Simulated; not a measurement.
# Structure of PtSe₂

PtSe₂ in the orthorhombic space group Pnnm; a = 5.354 Å, b = 5.830 Å and c = 3.855 Å. This is the relaxed structure, by LDA.

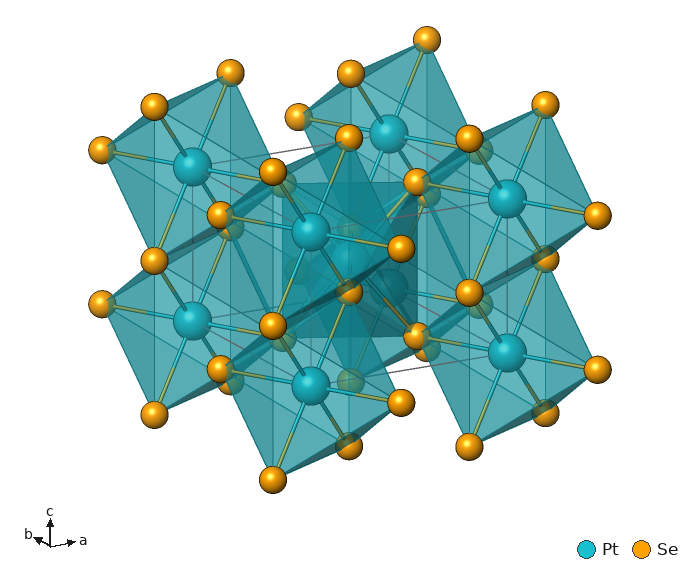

The Pt atoms sit inside the shaded polyhedra. The frame is the conventional cell. Atoms beyond the cell are drawn where they complete the neighbours of those inside.

Around each Pt lie six Se, at the corners of a distorted octahedron, 2.51–2.52 Å away. The PtSe₆ octahedra share edges and corners with one another. Each Se is bound to three Pt. The bonds link all atoms into one three-dimensional net.

With 2 formula units in a cell of 120.3 Å³ the density is 9.74 g/cm³. This arrangement was built for the calculation; it isn't taken from a measured crystal.

Measured cost: 73 s on 8 threads of Arm Neoverse N1, shared host (cell relaxation, LDA, PtSe2, 6 atoms, k-mesh 8×6×10, cutoff 420 eV).
